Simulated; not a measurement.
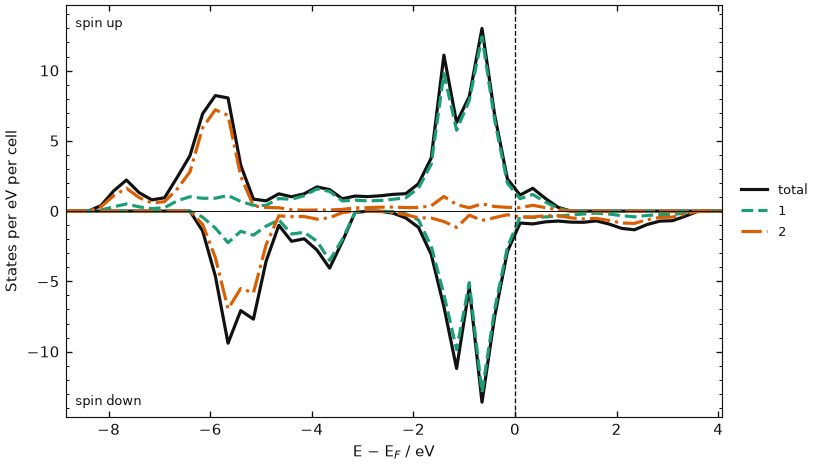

Density of states. Energies are counted from the Fermi level. The partial curves are projected on Löwdin-orthogonalised atomic shells. Spin-down states are drawn negative.

Structure: CuF₃, space group Pm-3m (No. 221), 8 atoms in the cell, a structure borrowed from another compound; a = 3.77 Å, b = 3.77 Å, c = 7.53 Å, α = 90.00°, β = 90.00°, γ = 90.00°.

Level of theory: DFT with PBE, PAW plane waves, Ueff = 6.72 eV on Cu d, spin-polarised, 6×6×3 k mesh, 420 eV cutoff, Fermi-Dirac smearing of 0.1 eV.

Q: The numbered curves are projections. Which is which? The candidates: Cu 3d, F 2p.

A: 1 is F 2p; 2 is Cu 3d.

Q: What is the density of states at the Fermi level?

A: It is a metal. The density of states at the Fermi level isn't well fixed here: it changes fast, and within 0.3 eV it runs from 2 to 11 per eV and cell.

This magnetic state lies 38 meV an atom above the lowest one found. The structure was built from a prototype or by substitution, so it need not be a known phase. The cell is at 7 GPa in this functional.

The run behind this (8 atoms in its input) took 65 s of wall time on one thread (processor not recorded). The command was `dft run input.yaml --threads 1 --pin off --max-ram 2560MiB --backend cpu --events-out ev --progress --plain --runs-dir out`. The program was a development build.
